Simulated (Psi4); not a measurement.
# [SiH3]+ (SMILES [SiH3+]), step by step, part 2 of 2

Psi4 1.11. The steps go on from the part before.

## Step 4: Doublet neutral SiH3: a geometry optimisation at UCAM-B3LYP/def2-SVPD (density fitting) (run 3)

File h3si.dat:

```
memory 1.6 GB

molecule m {
  0 2
  Si    -0.00013039     0.00000567     0.00007559
  H      1.30068715     1.27771186     2.10486955
  H     -0.22278926    -2.77575067    -0.01943772
  H     -1.07425639     1.49769299    -2.08750675
  units bohr
  symmetry c1
}

set {
  basis        def2-SVPD
  reference    uks
  geom_maxiter 50
}

E, wfn = optimize("cam-b3lyp", return_wfn=True)
```

Command:

```console
$ psi4 -n 1 h3si.dat h3si.out
```

h3si.out:

```text
Psi4 1.11 release

gradient() will perform analytic gradient computation.

   => Loading Basis Set <=

    Name: DEF2-SVPD
    Role: ORBITAL
    Keyword: BASIS

         ---------------------------------------------------------
                                   SCF
                              UKS Reference
                        1 Threads,   1525 MiB Core
         ---------------------------------------------------------

  ==> Geometry <==

    Molecular point group: c1
    Full point group: C1

    Geometry (in Bohr), charge = 0, multiplicity = 2:

       Center              X                  Y                   Z               Mass
    ------------   -----------------  -----------------  -----------------  -----------------
         SI          -0.000131102359     0.000011795626     0.000074828089    27.976926534650
         H            1.300686437641     1.277717985626     2.104868788089     1.007825032230
         H           -0.222789972359    -2.775744544374    -0.019438481911     1.007825032230
         H           -1.074257102359     1.497699115626    -2.087507511911     1.007825032230

  Running in c1 symmetry.

  Rotational constants: A =      5.13516  B =      5.13500  C =      2.56754 [cm^-1]
  Rotational constants: A = 153948.11386  B = 153943.31227  C =  76972.89969 [MHz]
  Nuclear repulsion =   15.704149966658056

  Charge       = 0
  Multiplicity = 2
  Electrons    = 17
  Nalpha       = 9
  Nbeta        = 8

  ==> Algorithm <==

  SCF Algorithm Type is DF.
  DIIS enabled.
  MOM disabled.
  Fractional occupation disabled.
  Guess Type is SAD.
  Energy threshold   = 1.00e-08
  Density threshold  = 1.00e-08
  Integral threshold = 1.00e-12

  ==> Primary Basis <==

  Basis Set: DEF2-SVPD
    Blend: DEF2-SVPD
    Number of shells: 22
    Number of basis functions: 48
    Number of Cartesian functions: 50
    Spherical Harmonics?: true
    Max angular momentum: 2

  ==> DFT Potential <==

   => LibXC <=

    Version 7.1.2

   => Composite Functional: CAM-B3LYP <=

    CAM-B3LYP Hyb-GGA Exchange-Correlation Functional

    Deriv               =              1
    GGA                 =           TRUE
    Meta                =          FALSE

    Exchange Hybrid     =           TRUE
    MP2 Hybrid          =          FALSE

   => Exchange Functionals <=

    0.3500         Becke 88 [omega = 0.3300]
    0.4600   Short-range recipe for B88 functional - erf [omega = 0.3300]

   => Exact (HF) Exchange <=

    0.4600            HF,LR [omega = 0.3300]
    0.1900               HF

   => Correlation Functionals <=

    0.1900   Vosko, Wilk & Nusair (VWN5)
    0.8100   Lee, Yang & Parr

   => LibXC Density Thresholds  <==

    XC_HYB_GGA_XC_CAM_B3LYP:  1.00E-14

   => Molecular Quadrature <=

    Radial Scheme          =       TREUTLER
    Pruning Scheme         =           NONE
    Nuclear Scheme         =       TREUTLER

    Blocking Scheme        =         OCTREE
    BS radius alpha        =              1
    Pruning alpha          =              1
    Radial Points          =             75
    Spherical Points       =            302
    Total Points           =          88001
    Total Blocks           =            720
    Max Points             =            256
    Max Functions          =             48
    Weights Tolerance      =       1.00E-15

   => Loading Basis Set <=

    Name: (DEF2-SVPD AUX)
    Role: JKFIT
    Keyword: DF_BASIS_SCF

  ==> Integral Setup <==

  DFHelper Memory: AOs need 0.010 GiB; user supplied 0.998 GiB.
  SCF_SUBTYPE=INCORE selected. In-core MEM_DF algorithm will be used.
  Using in-core AOs.

  ==> MemDFJK: Density-Fitted J/K Matrices <==

    J tasked:                   Yes
    K tasked:                   Yes
    wK tasked:                  Yes
    Omega:                3.300E-01
    Memory [MiB]:              1022
    Algorithm:                 Core
    Schwarz Cutoff:           1E-12
    Mask sparsity (%):       0.0000
    Fitting Condition:        1E-10

   => Auxiliary Basis Set <=

  Basis Set: (DEF2-SVPD AUX)
    Blend: DEF2-UNIVERSAL-JKFIT
    Number of shells: 56
    Number of basis functions: 182
    Number of Cartesian functions: 215
    Spherical Harmonics?: true
    Max angular momentum: 4

  Cached 100.0% of DFT collocation blocks in 0.119 [GiB].

  Minimum eigenvalue in the overlap matrix is 1.0568327472E-03.
  Reciprocal condition number of the overlap matrix is 1.9456253304E-04.
    Using symmetric orthogonalization.

  ==> Pre-Iterations <==

  SCF Guess: Superposition of Atomic Densities via on-the-fly atomic UHF (no occupation information).

   -------------------------
    Irrep   Nso     Nmo
   -------------------------
     A         48      48
   -------------------------
    Total      48      48
   -------------------------

  ==> Iterations <==

                           Total Energy        Delta E     RMS |[F,P]|

   @DF-UKS iter SAD:  -290.71511159410255   -2.90715e+02   0.00000e+00
   @DF-UKS iter   1:  -291.11761016468336   -4.02499e-01   2.32357e-03 ADIIS/DIIS
   @DF-UKS iter   2:  -291.12651729140276   -8.90713e-03   8.73701e-04 ADIIS/DIIS
   @DF-UKS iter   3:  -291.12767439003591   -1.15710e-03   1.22218e-04 ADIIS/DIIS
   @DF-UKS iter   4:  -291.12774060781112   -6.62178e-05   3.30124e-05 DIIS
   @DF-UKS iter   5:  -291.12774606620860   -5.45840e-06   9.68025e-06 DIIS
   @DF-UKS iter   6:  -291.12774657805113   -5.11843e-07   6.84105e-07 DIIS
   @DF-UKS iter   7:  -291.12774658061551   -2.56438e-09   9.51658e-08 DIIS
   @DF-UKS iter   8:  -291.12774658065501   -3.95062e-11   1.40204e-08 DIIS
   @DF-UKS iter   9:  -291.12774658065564   -6.25278e-13   2.66525e-09 DIIS
  Energy and wave function converged.

[... 45 lines left out ...]
    Final Occupation by Irrep:
[... 16 lines left out ...]
    Total Energy =                       -291.1277465806556393
[... 154 lines left out ...]
	  Convergence Criteria     1.00e-06 *    3.00e-04 *             o    1.20e-03 *             o~
[... 130 lines left out ...]
   @DF-UKS iter   5:  -291.12776911506097   -6.47816e-09   1.55770e-07 DIIS
[... 15 lines left out ...]
   @S   Expected:                5.000000000E-01
[... 17 lines left out ...]
    Empirical Dispersion Energy =           0.0000000000000000
[... 117 lines left out ...]
	Measures of convergence in internal coordinates in au.
[... 98 lines left out ...]
   @DF-UKS iter   3:  -291.13122696551619   -6.54586e-04   1.52068e-04 ADIIS/DIIS
[... 7 lines left out ...]
  Energy and wave function converged.
[... 25 lines left out ...]
    Nuclear Repulsion Energy =             15.1254746923264882
[... 30 lines left out ...]
 Dipole Y            :          0.0463842           -0.0511121           -0.0047278
[... 184 lines left out ...]
                           Total Energy        Delta E     RMS |[F,P]|
[... 8 lines left out ...]
   @DF-UKS iter   7:  -291.05139272849925   -3.52429e-10   6.70352e-08 DIIS
[... 15 lines left out ...]
   @S   Observed:                5.000000000E-01
[... 17 lines left out ...]
    VV10 Nonlocal Energy =                  0.0000000000000000
[... 121 lines left out ...]
	   Step    Total Energy     Delta E     Max Force     RMS Force      Max Disp      RMS Disp
[... 94 lines left out ...]
   @DF-UKS iter   4:  -291.10124957520367   -4.06918e-07   3.38148e-06 DIIS
[... 15 lines left out ...]
   @S^2 Observed:                7.519619470E-01
[... 17 lines left out ...]
    DFT Exchange-Correlation Energy =     -16.6612035138826826
[... 116 lines left out ...]
	                                 ==> Convergence Check <==
[... 99 lines left out ...]
   @DF-UKS iter   2:  -291.13574367101575   -5.48492e-04   1.24174e-04 ADIIS/DIIS
[... 7 lines left out ...]
  Energy and wave function converged.
[... 25 lines left out ...]
    Nuclear Repulsion Energy =             15.8295288896087616
[... 30 lines left out ...]
 Dipole Y            :          0.0693754           -0.0702423           -0.0008669
[... 184 lines left out ...]
                           Total Energy        Delta E     RMS |[F,P]|
[... 8 lines left out ...]
   @DF-UKS iter   7:  -291.13015167112383   -6.47822e-09   3.89624e-07 DIIS
[... 15 lines left out ...]
   @S   Expected:                5.000000000E-01
[... 17 lines left out ...]
    Empirical Dispersion Energy =           0.0000000000000000
[... 117 lines left out ...]
	Measures of convergence in internal coordinates in au.
[... 98 lines left out ...]
   @DF-UKS iter   3:  -291.13424933026857   -4.95437e-06   1.01554e-05 DIIS
[... 15 lines left out ...]
   @Spin Contamination Metric:   1.518805745E-03
[... 17 lines left out ...]
    One-Electron Energy =                -432.8943953292695141
[... 30 lines left out ...]
 Dipole Z            :          0.7912281           -0.7268909            0.0643372
[... 185 lines left out ...]
   @DF-UKS iter   0:  -291.15101764953670   -2.91151e+02   2.16135e-03
[... 7 lines left out ...]
   @DF-UKS iter   8:  -291.13631574877888   -5.75824e-11   2.34448e-08 DIIS
[... 16 lines left out ...]
    Final Occupation by Irrep:
[... 16 lines left out ...]
    Total Energy =                       -291.1363157487816125
[... 122 lines left out ...]
	  Convergence Criteria     1.00e-06 *    3.00e-04 *             o    1.20e-03 *             o
[... 93 lines left out ...]
   @DF-UKS iter   5:  -291.13641416450702   -1.33173e-09   1.17820e-07 DIIS
[... 15 lines left out ...]
   @S   Observed:                5.000000000E-01
[... 17 lines left out ...]
    VV10 Nonlocal Energy =                  0.0000000000000000
[... 121 lines left out ...]
	   Step    Total Energy     Delta E     Max Force     RMS Force      Max Disp      RMS Disp
[... 94 lines left out ...]
   @DF-UKS iter   4:  -291.13642469342142   -9.56561e-10   1.85685e-07 DIIS
[... 15 lines left out ...]
   @S   Expected:                5.000000000E-01
[... 17 lines left out ...]
    Empirical Dispersion Energy =           0.0000000000000000
[... 117 lines left out ...]
	Measures of convergence in internal coordinates in au.
[... 98 lines left out ...]
   @DF-UKS iter   3:  -291.13642513581732   -6.99288e-10   1.64388e-07 DIIS
[... 15 lines left out ...]
   @S   Observed:                5.000000000E-01
[... 24 lines left out ...]
    Beta Virtual:

       9A     -0.058432    10A      0.046434    11A      0.084488
      12A      0.084488    13A      0.109523    14A      0.137433
      15A      0.137434    16A      0.191650    17A      0.191650
[... 9 lines of this table left out ...]
      45A      1.921230    46A      2.072221    47A      2.301593
      48A      2.301595

    Final Occupation by Irrep:
              A
    DOCC [     8 ]
    SOCC [     1 ]
    NA   [     9 ]
    NB   [     8 ]

  @DF-UKS Final Energy:  -291.13642513598387

   => Energetics <=

    Nuclear Repulsion Energy =             15.5849920987868451
    One-Electron Energy =                -433.3773373119065582
    Two-Electron Energy =                 143.2173431472057814
    DFT Exchange-Correlation Energy =     -16.5614230700698855
    Empirical Dispersion Energy =           0.0000000000000000
    VV10 Nonlocal Energy =                  0.0000000000000000
    Total Energy =                       -291.1364251359838136

  UHF NO Occupations:
  HONO-2 :    7  A 1.9999355
  HONO-1 :    8  A 1.9992517
  HONO-0 :    9  A 1.0000000
  LUNO+0 :   10  A 0.0007483
  LUNO+1 :   11  A 0.0000645
  LUNO+2 :   12  A 0.0000645
  LUNO+3 :   13  A 0.0000001

Computation Completed

Properties will be evaluated at   0.000000,   0.000000,   0.000000 [a0]

Properties computed using the SCF density matrix

 Multipole Moments:

 ------------------------------------------------------------------------------------
     Multipole            Electronic (a.u.)      Nuclear  (a.u.)        Total (a.u.)
 ------------------------------------------------------------------------------------

 L = 1.  Multiply by 2.5417464519 to convert [e a0] to [Debye]
 Dipole X            :         -1.0190671            1.0027439           -0.0163232
 Dipole Y            :          0.0783157           -0.0770619            0.0012538
 Dipole Z            :          0.5813918           -0.5720825            0.0093093
 Magnitude           :                                                    0.0188330

 ------------------------------------------------------------------------------------

	total time  =          2 seconds =       0.03 minutes

         ------------------------------------------------------------
                                   SCF GRAD
         ------------------------------------------------------------

  ==> Geometry <==

    Molecular point group: c1
    Full point group: C1

    Geometry (in Bohr), charge = 0, multiplicity = 2:

       Center              X                  Y                   Z               Mass
    ------------   -----------------  -----------------  -----------------  -----------------
         SI          -0.072875388107     0.005600546292     0.041576652683    27.976926534650
         H            1.923153393384     1.176209513336     1.638759309497     1.007825032230
         H            0.459056626452    -2.719298751910    -0.402729973003     1.007825032230
         H           -0.359210675648     1.387619720411    -2.390184988980     1.007825032230

  Nuclear repulsion =   15.584992098786845

   => Molecular Quadrature <=

    Radial Scheme          =       TREUTLER
    Pruning Scheme         =           NONE
    Nuclear Scheme         =       TREUTLER

    Blocking Scheme        =         OCTREE
    BS radius alpha        =              1
    Pruning alpha          =              1
    Radial Points          =             75
    Spherical Points       =            302
    Total Points           =          88047
    Total Blocks           =            721
    Max Points             =            256
    Max Functions          =             48
    Weights Tolerance      =       1.00E-15

  -Total Gradient:
     Atom            X                  Y                   Z
    ------   -----------------  -----------------  -----------------
       1        0.000034691835    -0.000002853066    -0.000020648433
       2       -0.000014421525    -0.000001672049     0.000003516601
       3       -0.000010634717     0.000006270428     0.000005558222
       4       -0.000008881955    -0.000002705169     0.000009770022

	total time  =          1 seconds =       0.02 minutes

    			-----------------------------------------

    			 OPTKING 3.0: for geometry optimizations

    			        with contributions from

    			-----------------------------------------

	                            ===> Fragment 1 <==

	 Z (Atomic Numbers)          Masses                          Geom
	      14.000000            27.976927         -0.07287539  0.00560055  0.04157665
	       1.000000             1.007825          1.92315339  1.17620951  1.63875931
	       1.000000             1.007825          0.45905663 -2.71929875 -0.40272997
	       1.000000             1.007825         -0.35921068  1.38761972 -2.39018499

	 - Coordinate -           - BOHR/RAD -       - ANG/DEG -
	 R(1,2)           =         2.811663           1.487868
	 R(1,3)           =         2.811661           1.487867
	 R(1,4)           =         2.811660           1.487866
[... 5 lines of this table left out ...]
	 O(4,1,2,3)       =         0.884038          50.651648

	        --- Internal Coordinate Step in ANG or DEG, aJ/ANG or AJ/DEG ---
	-------------------------------------------------------------------------------
	           Coordinate      Previous         Force          Change          New
	           ----------      --------        ------          ------        ------
	               R(1,2)       1.48787        0.00007        0.00004       1.48790
	               R(1,3)       1.48787        0.00008        0.00004       1.48791
	               R(1,4)       1.48787        0.00008        0.00004       1.48790
[... 5 lines of this table left out ...]
	           O(4,1,2,3)      50.65165        0.00000        0.02400      50.67564
	-------------------------------------------------------------------------------

	                                 ==> Convergence Check <==

	Measures of convergence in internal coordinates in au.

	Criteria marked as inactive (o), active & met (*), and active & unmet ( ).

	----------------------------------------------------------------------------------------------
	   Step    Total Energy     Delta E     Max Force     RMS Force      Max Disp      RMS Disp
	----------------------------------------------------------------------------------------------
	  Convergence Criteria     1.00e-06 *    3.00e-04 *             o    1.20e-03 *             o
	----------------------------------------------------------------------------------------------
	    12    -291.13642514   -4.42e-07 *    1.12e-05 *    8.45e-06 o    4.22e-04 *    2.61e-04 o  ~
	----------------------------------------------------------------------------------------------

Next Geometry in Ang
	Fragment 1 (Ang)

	   Si  -0.0387226271   0.0029744128   0.0220909499
	    H   1.0177216959   0.6224012086   0.8671308331
	    H   0.2429790824  -1.4389586546  -0.2131427271
	    H  -0.1900169956   0.7342757887  -1.2648305076

    Final optimized geometry and variables:
    Molecular point group: c1
    Full point group: C1

    Geometry (in Bohr), charge = 0, multiplicity = 2:

    SI          -0.072875388107     0.005600546292     0.041576652683
    H            1.923153393384     1.176209513336     1.638759309497
    H            0.459056626452    -2.719298751910    -0.402729973003
    H           -0.359210675648     1.387619720411    -2.390184988980

    Psi4 run time: 0:00:44.98

[set-up sections that repeat, and orbital energies of the middle runs, are left out above]
```

Standard output:

```text
Optimizer: Optimization complete!
```

It took 46 s on 1 thread of AMD EPYC 7R43 (Zen 3), shared host; peak memory 0.36 GiB.

Step by step:

| step | energy from the first frame kept (eV) | largest force (eV/Å) |
| --- | --- | --- |
| 0 | 0.0000 | 0.0231 |
| 1 | -0.0006 | 0.0802 |
| 2 | -0.1008 | 0.8812 |
| 3 | 2.0777 | 7.6501 |
| 4 | 0.7210 | 4.3597 |
| 5 | -0.2187 | 0.5111 |
| 6 | -0.0654 | 1.9571 |
| 7 | -0.1770 | 1.1152 |
| 8 | -0.2332 | 0.1811 |
| 9 | -0.2359 | 0.0589 |
| 10 | -0.2361 | 0.0068 |
| 11 | -0.2362 | 0.0021 |

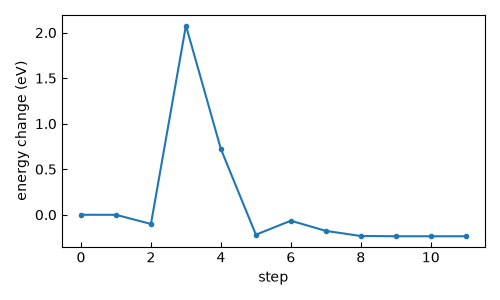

Energy along the run.

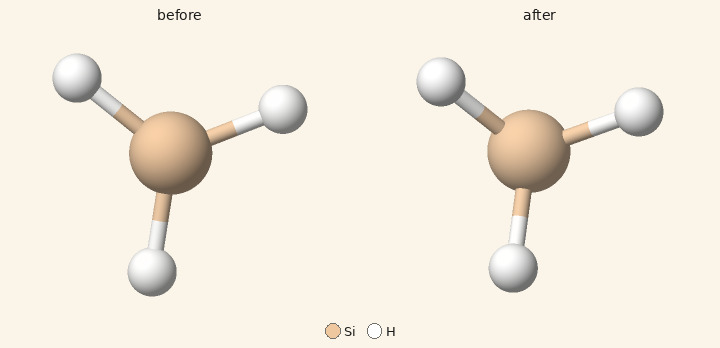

Before and after, at one scale.

After the run. Bond lengths: Si1–H2 1.488 Å, Si1–H3 1.488 Å, Si1–H4 1.488 Å. Angles: H2–Si1–H3 111.0°, H2–Si1–H4 111.0°, H3–Si1–H4 111.0°.

## Step 5: Results

What follows sums up all 2 parts.

| quantity | value |
| --- | --- |
| run 1, CAM-B3LYP/def2-SVPD: total energy at the end | -290.83696 Eh |
| run 1, CAM-B3LYP/def2-SVPD: HOMO energy | -19.13 eV |
| run 1, CAM-B3LYP/def2-SVPD: LUMO energy | -9.14 eV |
| run 1, CAM-B3LYP/def2-SVPD: HOMO–LUMO gap | 9.99 eV |
| doublet neutral SiH3, run 2: total energy | -291.12775 Eh |
| doublet neutral SiH3, run 2: dipole moment | 0.00 D |
| doublet neutral SiH3, run 2: HOMO energy (highest over α and β) | -6.64 eV |
| doublet neutral SiH3, run 2: LUMO energy (lowest over α and β) | -0.95 eV |
| doublet neutral SiH3, run 2: ⟨S²⟩ | 0.755 |
| doublet neutral SiH3, run 3: total energy at the end | -291.13643 Eh |
| doublet neutral SiH3, run 3: dipole moment | 0.05 D |
| doublet neutral SiH3, run 3: HOMO energy (highest over α and β) | -7.58 eV |
| doublet neutral SiH3, run 3: LUMO energy (lowest over α and β) | -1.59 eV |
| doublet neutral SiH3, run 3: ⟨S²⟩ | 0.752 |
| adiabatic electron affinity (to the doublet neutral, no zero-point term) | 8.149 eV |

In words: The adiabatic electron affinity (to the doublet neutral, no zero-point term) is 8.15 eV (786 kJ/mol). The optimisation (run 1, CAM-B3LYP/def2-SVPD) took 3 steps and changed the energy by -0.000 eV. The optimisation (doublet neutral SiH3, run 3) took 12 steps and changed the energy by -0.236 eV.
